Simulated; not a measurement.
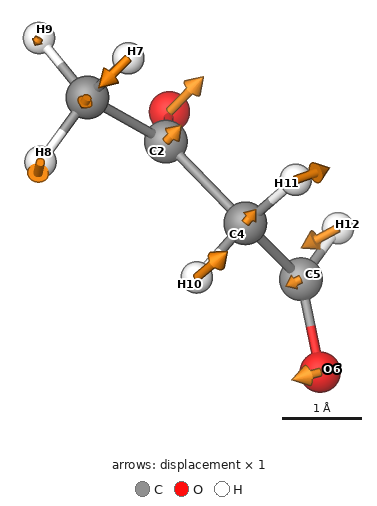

This is a relaxation of C4H6O2 (coarse preliminary run). The starting structure is drawn; orange arrows show the displacements, at their true length. The two geometries are superimposed by the best rigid fit.

The picture is a ball-and-stick view, seen from a free direction.

The start comes from a force field.

The calculation used RKS PBE-D4/def2-SVP.

Input file:
```yaml
crystal:
  periodic: [false, false, false]
  atoms:
    - {symbol: C, position_ang: [-0.819700, -1.447200, 0.836600]}
    - {symbol: C, position_ang: [-0.598800, 0.002900, 0.365000]}
    - {symbol: O, position_ang: [-1.420300, 0.919100, 0.584800]}
    - {symbol: C, position_ang: [0.783600, 0.250600, -0.350200]}
    - {symbol: C, position_ang: [0.783300, 1.569300, -1.038600]}
    - {symbol: O, position_ang: [1.281700, 1.746800, -2.133900]}
    - {symbol: H, position_ang: [-0.069600, -1.710000, 1.537500]}
    - {symbol: H, position_ang: [-0.842100, -2.056300, -0.044200]}
    - {symbol: H, position_ang: [-1.838700, -1.429800, 1.361200]}
    - {symbol: H, position_ang: [0.847600, -0.537300, -1.080200]}
    - {symbol: H, position_ang: [1.508000, 0.183500, 0.409100]}
    - {symbol: H, position_ang: [0.462000, 2.453100, -0.413200]}
basis:
  gaussian: {orbitals: def2-SVP}
hamiltonian: {xc: pbe, dispersion: d4}
relax: {f_tol: 0.03, max_steps: 200}
```

Describe the change and its energy.

Answer. The largest move after the best rigid fit is that of O3, 0.70 Å. Largest moves by element: O 0.70 Å, H 0.66 Å, C 0.32 Å. Near-neighbour distances that change, for instance: C4–H11 1.052 → 1.113 Å, C1–H7 1.060 → 1.110 Å, C2–C4 1.576 → 1.533 Å, C1–H9 1.146 → 1.105 Å. Bond angles that change, for instance: C2–C4–H10 104.2° → 114.8°, H7–C1–H8 114.7° → 106.4°, C5–C4–H11 113.0° → 106.0°. Among other motions, groups turn about C2–C4 by about 45°. The energy falls by 0.453 eV in 14 accepted moves (16 points after the start). The largest force component goes from 3.8 to 0.0088 eV/Å. The line search rejected the trial steps at points 9, 15 of the run, counted from 0. The run took roughly 80 core-seconds on a shared host.
